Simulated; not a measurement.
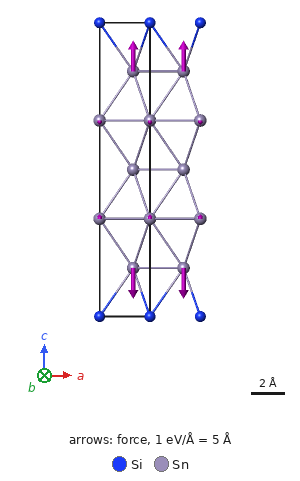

Starting geometry of solid SiSn5 (a generated structure, set up in P-6m2) (coarse preliminary run) with the computed forces as purple arrows. A ball-and-stick model of the cell of the calculation, repeated 2 × 1 × 1 with one cell outlined, seen along the b axis.

The calculation used an electronic-structure code, DFT PBE, scalar-relativistic, plane waves, PAW.

Input
```yaml
crystal:
  lattice:
    - [3.54545752, 0.0, 0.0]
    - [-1.77272876, 3.07045628, 0.0]
    - [0.0, 0.0, 17.91622728]
  atoms:
    - { symbol: Si, position: [0.0, 0.0, 0.0] }
    - { symbol: Sn, position: [0.66666667, 0.33333333, 0.834952] }
    - { symbol: Sn, position: [0.0, 0.0, 0.66732103] }
    - { symbol: Sn, position: [0.66666667, 0.33333333, 0.5] }
    - { symbol: Sn, position: [0.0, 0.0, 0.33267897] }
    - { symbol: Sn, position: [0.66666667, 0.33333333, 0.165048] }
basis:
  ecutwfc: 420
kpoints:
  mp_grid: { grid: [6, 6, 1] }
hamiltonian:
  xc: pbe
scf:
  occupations: { method: gaussian, width: 0.1 }
  lower_state_search: "off"
output:
  forces: true
  stress: true
  eigenvalues: true
relax:
  adjacent_minimum: "off"
  f_tol: 0.04
  max_steps: 70
  cell: { stress_tol: 0.4 }
```

Launched with:
```bash
dft run input.yaml --threads 1 --pin off --max-ram 2560MiB --backend cpu --events-out ev --progress --plain --runs-dir out
```

Q: Is this structure relaxed? If not, where do the atoms go?

A: It isn't relaxed: the largest force vector, on Sn atoms, is 0.38 eV/Å. The atoms end up moving mostly along the starting forces (cosine between the two patterns 0.87). After 4 accepted moves (6 points after the start) the energy has fallen by 195 meV per atom. Largest force component: 0.38 eV/Å at the start, 0.018 eV/Å at the end. Pressure: −6.35 GPa at the start and 0.02 GPa at the end. The line search rejected the trial step at point 3 of the run, counted from 0. The SCF was repeated once at an unchanged geometry on a basis and grid sized afresh for the cell, which shifted the energy by 0.7 meV per atom at most. The largest moves relative to the cell, 0.37 Å, are those of Sn2 and Sn6. Sn2 goes along +c. Si stays in place. The drawn cell changes as follows: a = b 3.545 → 3.307 Å (−6.7 %), c 17.916 → 16.672 Å (−6.9 %); the volume changes by −19.0 %. Some distances before and after: Si1–Sn2 3.596 → 3.052 Å, Sn2–Sn2 3.545 → 3.307 Å, Sn3–Sn4 3.630 → 3.500 Å, Sn2–Sn3 3.635 → 3.575 Å. The space group stays P-6m2 (No. 187).

Time and hardware: the PBE cell relaxation behind this (6 atoms in its input) took 31 s of wall time on one thread of Arm Neoverse V2, with a peak memory of 0.39 GiB. The host was shared, so the time is rough. The program was a development build.
